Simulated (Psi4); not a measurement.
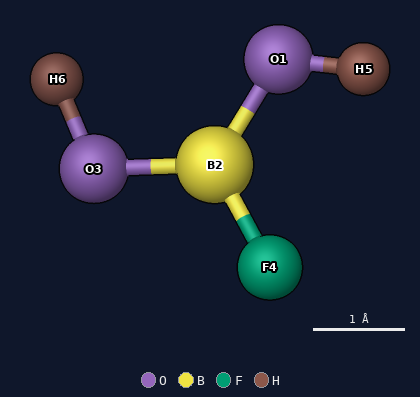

The structure (ball-and-stick view, seen at a tilt; atoms are numbered from 1 in the order of the input).

**Run report: BH$_{2}$O$_{2}$F, single-point calculation**

BH$_{2}$O$_{2}$F, computed with r2SCAN/def2-SVP, RKS, dispersion D4 (Psi4 1.11).

### The input (bfh2o2.dat)
```
memory 1.6 GB

molecule molecule1 {
  0 1
  O
  B 1 1.360437
  O 2 1.351734 1 121.59678
  F 2 1.332947 3 117.8858 1 -179.99406
  H 1 0.959798 2 113.11772 4 -0.00602
  H 3 1.1037 2 112.46535 4 -179.99762
  symmetry c1
}

set {
  basis     def2-SVP
  reference rks
}

energy_value = energy("r2scan-d4")
```

Launched with:
```bash
psi4 -i bfh2o2.dat -o bfh2o2.out -n 1
```

### What the program printed
```
Psi4 1.11 release

   => Loading Basis Set <=

    Name: DEF2-SVP
    Role: ORBITAL
    Keyword: BASIS

   => R2SCAN-D4(BJ,EEQ)ATM: Empirical Dispersion <=

        a1 =       0.515592
        a2 =       5.773429
       alp =      16.000000
        s6 =       1.000000
        s8 =       0.601875
        s9 =       1.000000
        ga =       3.000000
        gc =       2.000000
        wf =       6.000000

         ---------------------------------------------------------
                                   SCF
                              RKS Reference
                        1 Threads,   1525 MiB Core
         ---------------------------------------------------------

  ==> Geometry <==

    Molecular point group: c1
    Full point group: C1

    Geometry (in Angstrom), charge = 0, multiplicity = 1:

       Center              X                  Y                   Z               Mass
    ------------   -----------------  -----------------  -----------------  -----------------
         O           -0.000035271197    -0.034818233607    -1.371957249562    15.994914619570
         B           -0.000035271197    -0.034818233607    -0.011520249562    11.009305360000
         O           -0.000035271197    -1.186166292978     0.696704610875    15.994914619570
         F            0.000086872419     1.113482027315     0.665350639645    18.998403162730
         H           -0.000034123445     0.847908096710    -1.748794650262     1.007825032230
         H           -0.000098643932    -2.079781298173     0.048934660604     1.007825032230

  Running in c1 symmetry.

  Rotational constants: A =      0.34148  B =      0.32940  C =      0.16767 [cm^-1]
  Rotational constants: A =  10237.25298  B =   9875.15750  C =   5026.47287 [MHz]
  Nuclear repulsion =  113.754643938971697

  Charge       = 0
  Multiplicity = 1
  Electrons    = 32
  Nalpha       = 16
  Nbeta        = 16

  ==> Algorithm <==

  SCF Algorithm Type is DF.
  DIIS enabled.
  MOM disabled.
  Fractional occupation disabled.
  Guess Type is SAD.
  Energy threshold   = 1.00e-06
  Density threshold  = 1.00e-06
  Integral threshold = 1.00e-12

  ==> Primary Basis <==

  Basis Set: DEF2-SVP
    Blend: DEF2-SVP
    Number of shells: 30
    Number of basis functions: 66
    Number of Cartesian functions: 70
    Spherical Harmonics?: true
    Max angular momentum: 2

  ==> DFT Potential <==

   => LibXC <=

    Version 7.1.2

   => Composite Functional: R2SCAN-D4BJEEQATM <=

    r2SCAN Meta-GGA XC Functional  (0.1021/acs.jpclett.0c02405)

    Deriv               =              1
    GGA                 =           TRUE
    Meta                =           TRUE

    Exchange Hybrid     =          FALSE
    MP2 Hybrid          =          FALSE

   => Exchange Functionals <=

    1.0000   XC_MGGA_X_R2SCAN

   => Correlation Functionals <=

    1.0000   XC_MGGA_C_R2SCAN

   => LibXC Density Thresholds  <==

    XC_MGGA_C_R2SCAN:  1.00E-15
    XC_MGGA_X_R2SCAN:  1.00E-11

   => Molecular Quadrature <=

    Radial Scheme          =       TREUTLER
    Pruning Scheme         =           NONE
    Nuclear Scheme         =       TREUTLER

    Blocking Scheme        =         OCTREE
    BS radius alpha        =              1
    Pruning alpha          =              1
    Radial Points          =             75
    Spherical Points       =            302
    Total Points           =         130579
    Total Blocks           =           1049
    Max Points             =            256
    Max Functions          =             65
    Weights Tolerance      =       1.00E-15

   => Loading Basis Set <=

    Name: (DEF2-SVP AUX)
    Role: JKFIT
    Keyword: DF_BASIS_SCF

  ==> Integral Setup <==

  DFHelper Memory: AOs need 0.013 GiB; user supplied 0.589 GiB.
  SCF_SUBTYPE=INCORE selected. In-core MEM_DF algorithm will be used.
  Using in-core AOs.

  ==> MemDFJK: Density-Fitted J/K Matrices <==

    J tasked:                   Yes
    K tasked:                    No
    wK tasked:                   No
    Memory [MiB]:               603
    Algorithm:                 Core
    Schwarz Cutoff:           1E-12
    Mask sparsity (%):       0.2296
    Fitting Condition:        1E-10

   => Auxiliary Basis Set <=

  Basis Set: (DEF2-SVP AUX)
    Blend: DEF2-UNIVERSAL-JKFIT
    Number of shells: 112
    Number of basis functions: 342
    Number of Cartesian functions: 408
    Spherical Harmonics?: true
    Max angular momentum: 4

  Cached 100.0% of DFT collocation blocks in 0.528 [GiB].

  Minimum eigenvalue in the overlap matrix is 1.7516765425E-02.
  Reciprocal condition number of the overlap matrix is 4.0554299122E-03.
    Using symmetric orthogonalization.

  ==> Pre-Iterations <==

  SCF Guess: Superposition of Atomic Densities via on-the-fly atomic UHF (no occupation information).

   -------------------------
    Irrep   Nso     Nmo
   -------------------------
     A         66      66
   -------------------------
    Total      66      66
   -------------------------

  ==> Iterations <==

                           Total Energy        Delta E     RMS |[F,P]|

   @DF-RKS iter SAD:  -275.56505908578941   -2.75565e+02   0.00000e+00
   @DF-RKS iter   1:  -275.87818377613127   -3.13125e-01   1.31958e-02 ADIIS/DIIS
   @DF-RKS iter   2:  -275.48718157976947    3.91002e-01   1.99059e-02 ADIIS/DIIS
   @DF-RKS iter   3:  -276.15417443472495   -6.66993e-01   1.89143e-03 ADIIS/DIIS
   @DF-RKS iter   4:  -276.15900618382966   -4.83175e-03   8.40596e-04 ADIIS/DIIS
   @DF-RKS iter   5:  -276.15996619185017   -9.60008e-04   2.30012e-04 ADIIS/DIIS
   @DF-RKS iter   6:  -276.16005637674539   -9.01849e-05   6.06138e-05 DIIS
   @DF-RKS iter   7:  -276.16006136723718   -4.99049e-06   2.58539e-05 DIIS
   @DF-RKS iter   8:  -276.16006240747765   -1.04024e-06   2.28537e-06 DIIS
   @DF-RKS iter   9:  -276.16006241619903   -8.72137e-09   2.09440e-07 DIIS
  Energy and wave function converged.

  ==> Post-Iterations <==

   Electrons on quadrature grid:
      Ntotal   =   32.0000080181 ; deviation = 8.018e-06

    Orbital Energies [Eh]
    ---------------------

    Doubly Occupied:

       1A    -24.482739     2A    -18.980489     3A    -18.979152
       4A     -6.720323     5A     -1.138791     6A     -0.986897
       7A     -0.949009     8A     -0.532710     9A     -0.512384
      10A     -0.466746    11A     -0.415555    12A     -0.386843
      13A     -0.337809    14A     -0.331740    15A     -0.329124
      16A     -0.291612

    Virtual:

      17A      0.014738    18A      0.070178    19A      0.070827
      20A      0.143642    21A      0.243592    22A      0.273877
      23A      0.295900    24A      0.409965    25A      0.456678
      26A      0.496960    27A      0.575534    28A      0.636443
      29A      0.895583    30A      0.914950    31A      0.922803
      32A      0.987307    33A      1.046173    34A      1.079841
      35A      1.082841    36A      1.112830    37A      1.171839
      38A      1.262238    39A      1.302744    40A      1.310617
      41A      1.388392    42A      1.422886    43A      1.490789
      44A      1.503736    45A      1.530820    46A      1.587668
      47A      1.616495    48A      1.807217    49A      1.916665
      50A      2.028960    51A      2.276758    52A      2.766951
      53A      2.796892    54A      2.852816    55A      2.940244
      56A      2.970086    57A      3.066366    58A      3.134754
      59A      3.165984    60A      3.274876    61A      3.378192
      62A      3.426608    63A      3.467714    64A      3.719474
      65A      3.793250    66A      3.919979

    Final Occupation by Irrep:
              A
    DOCC [    16 ]
    NA   [    16 ]
    NB   [    16 ]

  @DF-RKS Final Energy:  -276.16006241619903

   => Energetics <=

    Nuclear Repulsion Energy =            113.7546439389716966
    One-Electron Energy =                -607.1739959173426087
    Two-Electron Energy =                 249.6478081072287409
    DFT Exchange-Correlation Energy =     -32.3879274381479547
    Empirical Dispersion Energy =          -0.0005911069089192
    VV10 Nonlocal Energy =                  0.0000000000000000
    Total Energy =                       -276.1600624161990254

Computation Completed

Properties will be evaluated at   0.000000,   0.000000,   0.000000 [a0]

Properties computed using the SCF density matrix

 Multipole Moments:

 ------------------------------------------------------------------------------------
     Multipole            Electronic (a.u.)      Nuclear  (a.u.)        Total (a.u.)
 ------------------------------------------------------------------------------------

 L = 1.  Multiply by 2.5417464519 to convert [e a0] to [Debye]
 Dipole X            :          0.0000657           -0.0001731           -0.0001074
 Dipole Y            :          1.9923328           -2.1779138           -0.1855809
 Dipole Z            :          1.4152252           -2.2134865           -0.7982613
 Magnitude           :                                                    0.8195495

 ------------------------------------------------------------------------------------

	total time  =          6 seconds =       0.10 minutes

    Psi4 run time: 0:00:05.75
```

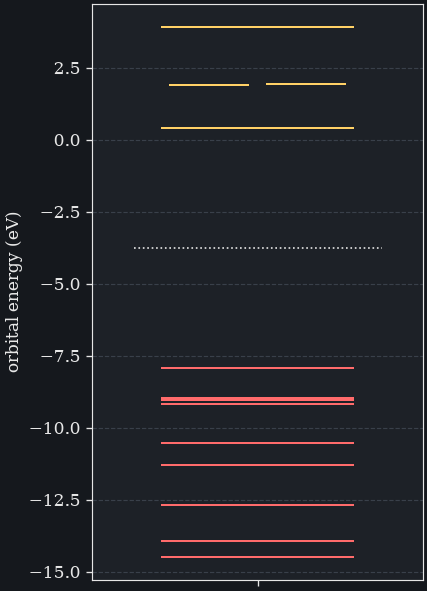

Orbital energies near the frontier; the dotted line parts filled from empty levels, and levels within 0.02 eV of each other stand side by side. Highest filled −7.94 eV, lowest empty 0.40 eV, 8.34 eV apart.

### Summary

- outcome: converged
- total energy: −276.160062 hartree
- dispersion energy: −0.000591 hartree
- basis functions: 66
- HOMO: −7.94 eV
- LUMO: 0.40 eV
- dipole moment: 2.08 D
- hardware: 1 thread of Intel Xeon (Granite Rapids), 32 GiB of memory available, shared host
- wall time: 6.9 s
- peak memory: 0.76 GiB
